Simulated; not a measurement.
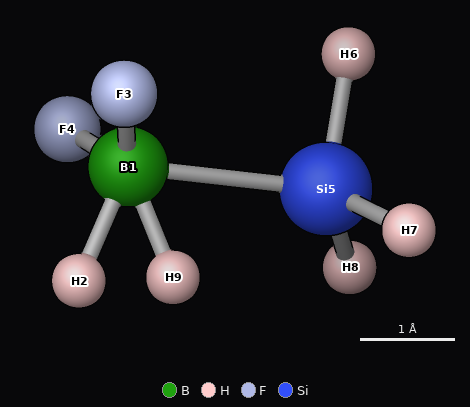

Fig. 1: The structure as given in the input (ball-and-stick view, seen at a tilt; atoms are numbered from 1 in the order of the input). Bond lengths as drawn: B–F 1.35 to 1.36 Å, B–H 1.28 to 1.37 Å, B–Si 2.19 Å and H–Si 1.49 Å.

## Molecular dynamics of BSiH$_{5}$F$_{2}$ (part 1 of 3)

- system: BSiH$_{5}$F$_{2}$
- method: RKS PBE0/def2-SVP

It belongs to a series of runs on one base structure; here: dynamics from the highest image of the converged band. Figures and captions count atoms from 1; the log counts them from 0 in places.

## Input
```yaml
crystal:
  periodic: [false, false, false]
  atoms:
    - { symbol: B, position_ang: [-0.080575, -0.222265, 0.186806] }
    - { symbol: H, position_ang: [0.291129, 0.594236, 1.22546] }
    - { symbol: F, position_ang: [0.807675, -0.011289, -0.814449] }
    - { symbol: F, position_ang: [-1.398995, -0.000102, -0.033312] }
    - { symbol: Si, position_ang: [0.12261, -2.318221, 0.790692] }
    - { symbol: H, position_ang: [-0.340832, -2.893347, -0.506755] }
    - { symbol: H, position_ang: [1.520615, -2.756495, 1.079761] }
    - { symbol: H, position_ang: [-0.784392, -2.744677, 1.897747] }
    - { symbol: H, position_ang: [0.338464, -0.437639, 1.373848] }
basis:
  gaussian: { orbitals: def2-SVP }
hamiltonian:
  xc: pbe0
md:
  timestep: 0.5
  n_steps: 200
  ensemble: nve
  temperature: 300.0
  initial_velocities: maxwell_boltzmann
  seed: 3721
```

Run as:
```bash
dft run input.yaml --threads 2 --pin off --max-ram 3072MiB --backend cpu --events-out ev --progress --plain --runs-dir out
```

## The program's output
```
Engine: dft, aarch64-unknown-linux-gnu
Functional definition: PBE0
  parameter a = 0.25
  parameter kappa = 0.804
  parameter beta = 0.06672455060314922
  exchange = (1 - a)*pbe_x(kappa = kappa, mu = beta*pi^2/3) + a*exact_x
  correlation = pbe_c(beta = beta)
891 factors; integrals over basis functions are off by at most 3.6e-4 eV
mean field evaluation 1: about -14051.1722 eV, gradient 3.2e1 eV
mean field evaluation 2: about -14050.0016 eV, gradient 4.4e1 eV
mean field evaluation 4: about -14052.8270 eV, gradient 8.1e-1 eV
mean field evaluation 8: about -14052.8660 eV, gradient 1.9e-2 eV
mean field -14052.86598123 eV, -516.4332994356 hartree, gradient 2.3e-5 eV, S^2 0.000000; 0 other end points of the search recorded, 0 dependent functions left out
the calculation of the forces begins
reference -14052.86600555 eV, -516.4333003294 hartree; 21, 21 occupied and 64, 64 virtual orbitals, 891 factors
md step     0: t =     0.00 fs  T =   300.0 K  F+E_penalty+E_count = -14052.86598123 eV  E_kin = 0.271446 eV  conserved = -14052.59453523 eV  (24 SCF iters)
these checks for a lower state are left out or cut short: starts, cluster_reference, orbital_swaps, neighbouring_geometries, increment
891 factors; integrals over basis functions are off by at most 3.4e-4 eV
mean field evaluation 16: about -14052.8234 eV, gradient 2.0e-3 eV
mean field -14052.86072512 eV, -516.4331062770 hartree, gradient 6.5e-6 eV, S^2 0.000000; 0 other end points of the search recorded, 0 dependent functions left out
the calculation of the forces begins
reference -14052.86074942 eV, -516.4331071702 hartree; 21, 21 occupied and 64, 64 virtual orbitals, 891 factors
md step     1: t =     0.50 fs  T =   294.2 K  F+E_penalty+E_count = -14052.86072512 eV  E_kin = 0.266220 eV  conserved = -14052.59450474 eV  (29 SCF iters)
[... from here on the SCF iterations and repeated set-up lines of each step are left out, up to the last step ...]
md step     2: t =     1.00 fs  T =   277.8 K  F+E_penalty+E_count = -14052.84568012 eV  E_kin = 0.251326 eV  conserved = -14052.59435404 eV  (29 SCF iters)
md step     3: t =     1.50 fs  T =   253.3 K  F+E_penalty+E_count = -14052.82333815 eV  E_kin = 0.229235 eV  conserved = -14052.59410282 eV  (29 SCF iters)
md step     4: t =     2.00 fs  T =   225.4 K  F+E_penalty+E_count = -14052.79772896 eV  E_kin = 0.203927 eV  conserved = -14052.59380168 eV  (29 SCF iters)
md step     5: t =     2.50 fs  T =   199.0 K  F+E_penalty+E_count = -14052.77362389 eV  E_kin = 0.180103 eV  conserved = -14052.59352071 eV  (30 SCF iters)
md step     6: t =     3.00 fs  T =   179.2 K  F+E_penalty+E_count = -14052.75544958 eV  E_kin = 0.162120 eV  conserved = -14052.59332953 eV  (29 SCF iters)
md step     7: t =     3.50 fs  T =   169.0 K  F+E_penalty+E_count = -14052.74621848 eV  E_kin = 0.152945 eV  conserved = -14052.59327306 eV  (29 SCF iters)
md step     8: t =     4.00 fs  T =   169.6 K  F+E_penalty+E_count = -14052.74683729 eV  E_kin = 0.153482 eV  conserved = -14052.59335525 eV  (29 SCF iters)
md step     9: t =     4.50 fs  T =   179.6 K  F+E_penalty+E_count = -14052.75603770 eV  E_kin = 0.162498 eV  conserved = -14052.59353978 eV  (30 SCF iters)
md step    10: t =     5.00 fs  T =   195.8 K  F+E_penalty+E_count = -14052.77092886 eV  E_kin = 0.177164 eV  conserved = -14052.59376502 eV  (30 SCF iters)
md step    11: t =     5.50 fs  T =   214.4 K  F+E_penalty+E_count = -14052.78793759 eV  E_kin = 0.193970 eV  conserved = -14052.59396716 eV  (30 SCF iters)
md step    12: t =     6.00 fs  T =   231.7 K  F+E_penalty+E_count = -14052.80379206 eV  E_kin = 0.209692 eV  conserved = -14052.59410024 eV  (30 SCF iters)
md step    13: t =     6.50 fs  T =   245.5 K  F+E_penalty+E_count = -14052.81625863 eV  E_kin = 0.222115 eV  conserved = -14052.59414320 eV  (30 SCF iters)
md step    14: t =     7.00 fs  T =   254.6 K  F+E_penalty+E_count = -14052.82450380 eV  E_kin = 0.230406 eV  conserved = -14052.59409774 eV  (30 SCF iters)
md step    15: t =     7.50 fs  T =   259.9 K  F+E_penalty+E_count = -14052.82910242 eV  E_kin = 0.235122 eV  conserved = -14052.59398066 eV  (29 SCF iters)
md step    16: t =     8.00 fs  T =   263.0 K  F+E_penalty+E_count = -14052.83180317 eV  E_kin = 0.237986 eV  conserved = -14052.59381767 eV  (26 SCF iters)
md step    17: t =     8.50 fs  T =   266.9 K  F+E_penalty+E_count = -14052.83516248 eV  E_kin = 0.241529 eV  conserved = -14052.59363303 eV  (29 SCF iters)
md step    18: t =     9.00 fs  T =   274.9 K  F+E_penalty+E_count = -14052.84214889 eV  E_kin = 0.248696 eV  conserved = -14052.59345305 eV  (29 SCF iters)
md step    19: t =     9.50 fs  T =   290.0 K  F+E_penalty+E_count = -14052.85573738 eV  E_kin = 0.262435 eV  conserved = -14052.59330244 eV  (29 SCF iters)
md step    20: t =    10.00 fs  T =   315.3 K  F+E_penalty+E_count = -14052.87851556 eV  E_kin = 0.285310 eV  conserved = -14052.59320602 eV  (29 SCF iters)
md step    21: t =    10.50 fs  T =   352.7 K  F+E_penalty+E_count = -14052.91229540 eV  E_kin = 0.319108 eV  conserved = -14052.59318785 eV  (29 SCF iters)
md step    22: t =    11.00 fs  T =   402.8 K  F+E_penalty+E_count = -14052.95774699 eV  E_kin = 0.364479 eV  conserved = -14052.59326773 eV  (29 SCF iters)
md step    23: t =    11.50 fs  T =   464.9 K  F+E_penalty+E_count = -14053.01410359 eV  E_kin = 0.420648 eV  conserved = -14052.59345560 eV  (29 SCF iters)
md step    24: t =    12.00 fs  T =   536.3 K  F+E_penalty+E_count = -14053.07902205 eV  E_kin = 0.485277 eV  conserved = -14052.59374470 eV  (29 SCF iters)
md step    25: t =    12.50 fs  T =   612.9 K  F+E_penalty+E_count = -14053.14870604 eV  E_kin = 0.554602 eV  conserved = -14052.59410394 eV  (30 SCF iters)
md step    26: t =    13.00 fs  T =   689.5 K  F+E_penalty+E_count = -14053.21839101 eV  E_kin = 0.623917 eV  conserved = -14052.59447442 eV  (29 SCF iters)
md step    27: t =    13.50 fs  T =   760.9 K  F+E_penalty+E_count = -14053.28322867 eV  E_kin = 0.688451 eV  conserved = -14052.59477718 eV  (30 SCF iters)
md step    28: t =    14.00 fs  T =   822.9 K  F+E_penalty+E_count = -14053.33947069 eV  E_kin = 0.744543 eV  conserved = -14052.59492734 eV  (30 SCF iters)
md step    29: t =    14.50 fs  T =   874.0 K  F+E_penalty+E_count = -14053.38569701 eV  E_kin = 0.790831 eV  conserved = -14052.59486626 eV  (30 SCF iters)
md step    30: t =    15.00 fs  T =   916.3 K  F+E_penalty+E_count = -14053.42364140 eV  E_kin = 0.829049 eV  conserved = -14052.59459210 eV  (30 SCF iters)
md step    31: t =    15.50 fs  T =   954.8 K  F+E_penalty+E_count = -14053.45814135 eV  E_kin = 0.863961 eV  conserved = -14052.59418064 eV  (29 SCF iters)
md step    32: t =    16.00 fs  T =   997.1 K  F+E_penalty+E_count = -14053.49593657 eV  E_kin = 0.902163 eV  conserved = -14052.59377343 eV  (30 SCF iters)
md step    33: t =    16.50 fs  T =  1049.9 K  F+E_penalty+E_count = -14053.54351538 eV  E_kin = 0.949987 eV  conserved = -14052.59352827 eV  (30 SCF iters)
md step    34: t =    17.00 fs  T =  1117.6 K  F+E_penalty+E_count = -14053.60474327 eV  E_kin = 1.011193 eV  conserved = -14052.59355010 eV  (25 SCF iters)
md step    35: t =    17.50 fs  T =  1199.6 K  F+E_penalty+E_count = -14053.67927633 eV  E_kin = 1.085431 eV  conserved = -14052.59384553 eV  (30 SCF iters)
md step    36: t =    18.00 fs  T =  1291.0 K  F+E_penalty+E_count = -14053.76247867 eV  E_kin = 1.168161 eV  conserved = -14052.59431723 eV  (30 SCF iters)
md step    37: t =    18.50 fs  T =  1383.8 K  F+E_penalty+E_count = -14053.84688303 eV  E_kin = 1.252069 eV  conserved = -14052.59481445 eV  (30 SCF iters)
md step    38: t =    19.00 fs  T =  1469.1 K  F+E_penalty+E_count = -14053.92447684 eV  E_kin = 1.329275 eV  conserved = -14052.59520136 eV  (30 SCF iters)
md step    39: t =    19.50 fs  T =  1540.0 K  F+E_penalty+E_count = -14053.98881213 eV  E_kin = 1.393408 eV  conserved = -14052.59540411 eV  (29 SCF iters)
md step    40: t =    20.00 fs  T =  1592.4 K  F+E_penalty+E_count = -14054.03621748 eV  E_kin = 1.440799 eV  conserved = -14052.59541854 eV  (30 SCF iters)
md step    41: t =    20.50 fs  T =  1625.4 K  F+E_penalty+E_count = -14054.06595631 eV  E_kin = 1.470668 eV  conserved = -14052.59528849 eV  (30 SCF iters)
md step    42: t =    21.00 fs  T =  1640.7 K  F+E_penalty+E_count = -14054.07963206 eV  E_kin = 1.484559 eV  conserved = -14052.59507269 eV  (30 SCF iters)
md step    43: t =    21.50 fs  T =  1641.7 K  F+E_penalty+E_count = -14054.08030646 eV  E_kin = 1.485483 eV  conserved = -14052.59482366 eV  (30 SCF iters)
md step    44: t =    22.00 fs  T =  1632.5 K  F+E_penalty+E_count = -14054.07168638 eV  E_kin = 1.477110 eV  conserved = -14052.59457670 eV  (30 SCF iters)
md step    45: t =    22.50 fs  T =  1617.1 K  F+E_penalty+E_count = -14054.05754848 eV  E_kin = 1.463198 eV  conserved = -14052.59435027 eV  (30 SCF iters)
md step    46: t =    23.00 fs  T =  1599.5 K  F+E_penalty+E_count = -14054.04139939 eV  E_kin = 1.447246 eV  conserved = -14052.59415336 eV  (30 SCF iters)
md step    47: t =    23.50 fs  T =  1583.0 K  F+E_penalty+E_count = -14054.02627991 eV  E_kin = 1.432285 eV  conserved = -14052.59399460 eV  (30 SCF iters)
md step    48: t =    24.00 fs  T =  1570.2 K  F+E_penalty+E_count = -14054.01460509 eV  E_kin = 1.420720 eV  conserved = -14052.59388484 eV  (30 SCF iters)
md step    49: t =    24.50 fs  T =  1562.9 K  F+E_penalty+E_count = -14054.00798056 eV  E_kin = 1.414142 eV  conserved = -14052.59383900 eV  (30 SCF iters)
md step    50: t =    25.00 fs  T =  1561.8 K  F+E_penalty+E_count = -14054.00698064 eV  E_kin = 1.413109 eV  conserved = -14052.59387185 eV  (29 SCF iters)
md step    51: t =    25.50 fs  T =  1566.0 K  F+E_penalty+E_count = -14054.01094579 eV  E_kin = 1.416954 eV  conserved = -14052.59399137 eV  (25 SCF iters)
md step    52: t =    26.00 fs  T =  1573.5 K  F+E_penalty+E_count = -14054.01790690 eV  E_kin = 1.423719 eV  conserved = -14052.59418777 eV  (29 SCF iters)
md step    53: t =    26.50 fs  T =  1580.8 K  F+E_penalty+E_count = -14054.02478254 eV  E_kin = 1.430356 eV  conserved = -14052.59442634 eV  (29 SCF iters)
md step    54: t =    27.00 fs  T =  1584.1 K  F+E_penalty+E_count = -14054.02796124 eV  E_kin = 1.433318 eV  conserved = -14052.59464299 eV  (29 SCF iters)
md step    55: t =    27.50 fs  T =  1579.9 K  F+E_penalty+E_count = -14054.02429628 eV  E_kin = 1.429539 eV  conserved = -14052.59475752 eV  (29 SCF iters)
md step    56: t =    28.00 fs  T =  1566.7 K  F+E_penalty+E_count = -14054.01232451 eV  E_kin = 1.417625 eV  conserved = -14052.59469978 eV  (28 SCF iters)
md step    57: t =    28.50 fs  T =  1546.0 K  F+E_penalty+E_count = -14053.99328265 eV  E_kin = 1.398834 eV  conserved = -14052.59444837 eV  (29 SCF iters)
md step    58: t =    29.00 fs  T =  1522.2 K  F+E_penalty+E_count = -14053.97133720 eV  E_kin = 1.377274 eV  conserved = -14052.59406335 eV  (29 SCF iters)
md step    59: t =    29.50 fs  T =  1501.9 K  F+E_penalty+E_count = -14053.95260073 eV  E_kin = 1.358922 eV  conserved = -14052.59367884 eV  (29 SCF iters)
md step    60: t =    30.00 fs  T =  1491.6 K  F+E_penalty+E_count = -14053.94309376 eV  E_kin = 1.349654 eV  conserved = -14052.59343934 eV  (29 SCF iters)
md step    61: t =    30.50 fs  T =  1495.5 K  F+E_penalty+E_count = -14053.94656231 eV  E_kin = 1.353140 eV  conserved = -14052.59342263 eV  (30 SCF iters)
md step    62: t =    31.00 fs  T =  1513.8 K  F+E_penalty+E_count = -14053.96330361 eV  E_kin = 1.369703 eV  conserved = -14052.59360050 eV  (30 SCF iters)
md step    63: t =    31.50 fs  T =  1543.6 K  F+E_penalty+E_count = -14053.99057073 eV  E_kin = 1.396703 eV  conserved = -14052.59386794 eV  (30 SCF iters)
md step    64: t =    32.00 fs  T =  1580.4 K  F+E_penalty+E_count = -14054.02411868 eV  E_kin = 1.430001 eV  conserved = -14052.59411774 eV  (29 SCF iters)
md step    65: t =    32.50 fs  T =  1619.7 K  F+E_penalty+E_count = -14054.05985491 eV  E_kin = 1.465565 eV  conserved = -14052.59428982 eV  (28 SCF iters)
md step    66: t =    33.00 fs  T =  1658.3 K  F+E_penalty+E_count = -14054.09481879 eV  E_kin = 1.500440 eV  conserved = -14052.59437866 eV  (28 SCF iters)
md step    67: t =    33.50 fs  T =  1694.2 K  F+E_penalty+E_count = -14054.12734945 eV  E_kin = 1.532941 eV  conserved = -14052.59440883 eV  (28 SCF iters)
md step    68: t =    34.00 fs  T =  1726.7 K  F+E_penalty+E_count = -14054.15676991 eV  E_kin = 1.562363 eV  conserved = -14052.59440724 eV  (29 SCF iters)
md step    69: t =    34.50 fs  T =  1755.7 K  F+E_penalty+E_count = -14054.18298106 eV  E_kin = 1.588589 eV  conserved = -14052.59439179 eV  (25 SCF iters)
md step    70: t =    35.00 fs  T =  1781.3 K  F+E_penalty+E_count = -14054.20616851 eV  E_kin = 1.611798 eV  conserved = -14052.59437072 eV  (28 SCF iters)
md step    71: t =    35.50 fs  T =  1804.0 K  F+E_penalty+E_count = -14054.22664127 eV  E_kin = 1.632293 eV  conserved = -14052.59434847 eV  (29 SCF iters)
md step    72: t =    36.00 fs  T =  1824.0 K  F+E_penalty+E_count = -14054.24472737 eV  E_kin = 1.650396 eV  conserved = -14052.59433160 eV  (28 SCF iters)
md step    73: t =    36.50 fs  T =  1841.6 K  F+E_penalty+E_count = -14054.26065320 eV  E_kin = 1.666324 eV  conserved = -14052.59432952 eV  (29 SCF iters)
md step    74: t =    37.00 fs  T =  1856.8 K  F+E_penalty+E_count = -14054.27438634 eV  E_kin = 1.680034 eV  conserved = -14052.59435282 eV  (29 SCF iters)
md step    75: t =    37.50 fs  T =  1868.9 K  F+E_penalty+E_count = -14054.28546786 eV  E_kin = 1.691058 eV  conserved = -14052.59440962 eV  (29 SCF iters)
md step    76: t =    38.00 fs  T =  1877.1 K  F+E_penalty+E_count = -14054.29289942 eV  E_kin = 1.698398 eV  conserved = -14052.59450101 eV  (28 SCF iters)
md step    77: t =    38.50 fs  T =  1879.4 K  F+E_penalty+E_count = -14054.29516849 eV  E_kin = 1.700557 eV  conserved = -14052.59461167 eV  (29 SCF iters)
md step    78: t =    39.00 fs  T =  1874.2 K  F+E_penalty+E_count = -14054.29051472 eV  E_kin = 1.695809 eV  conserved = -14052.59470614 eV  (28 SCF iters)
md step    79: t =    39.50 fs  T =  1859.8 K  F+E_penalty+E_count = -14054.27749754 eV  E_kin = 1.682767 eV  conserved = -14052.59473039 eV  (28 SCF iters)
md step    80: t =    40.00 fs  T =  1835.9 K  F+E_penalty+E_count = -14054.25582732 eV  E_kin = 1.661202 eV  conserved = -14052.59462534 eV  (28 SCF iters)
md step    81: t =    40.50 fs  T =  1804.6 K  F+E_penalty+E_count = -14054.22723145 eV  E_kin = 1.632874 eV  conserved = -14052.59435781 eV  (27 SCF iters)
md step    82: t =    41.00 fs  T =  1770.4 K  F+E_penalty+E_count = -14054.19588614 eV  E_kin = 1.601926 eV  conserved = -14052.59396040 eV  (27 SCF iters)
md step    83: t =    41.50 fs  T =  1739.9 K  F+E_penalty+E_count = -14054.16784926 eV  E_kin = 1.574299 eV  conserved = -14052.59355072 eV  (28 SCF iters)
md step    84: t =    42.00 fs  T =  1719.6 K  F+E_penalty+E_count = -14054.14925251 eV  E_kin = 1.555954 eV  conserved = -14052.59329831 eV  (27 SCF iters)
md step    85: t =    42.50 fs  T =  1713.6 K  F+E_penalty+E_count = -14054.14379064 eV  E_kin = 1.550455 eV  conserved = -14052.59333549 eV  (27 SCF iters)
md step    86: t =    43.00 fs  T =  1721.0 K  F+E_penalty+E_count = -14054.15081702 eV  E_kin = 1.557150 eV  conserved = -14052.59366673 eV  (26 SCF iters)
md step    87: t =    43.50 fs  T =  1736.4 K  F+E_penalty+E_count = -14054.16532265 eV  E_kin = 1.571167 eV  conserved = -14052.59415516 eV  (24 SCF iters)
md step    88: t =    44.00 fs  T =  1752.2 K  F+E_penalty+E_count = -14054.17998104 eV  E_kin = 1.585382 eV  conserved = -14052.59459902 eV  (26 SCF iters)
md step    89: t =    44.50 fs  T =  1760.9 K  F+E_penalty+E_count = -14054.18814426 eV  E_kin = 1.593305 eV  conserved = -14052.59483924 eV  (26 SCF iters)
```

Timing: the PBE0/def2-SVP dynamics run behind this (9 atoms in its input) needed 4.3 min on 2 threads of Arm Neoverse V2, with a peak memory of 0.16 GiB. The host was shared, so the time is rough. The program was a development build.
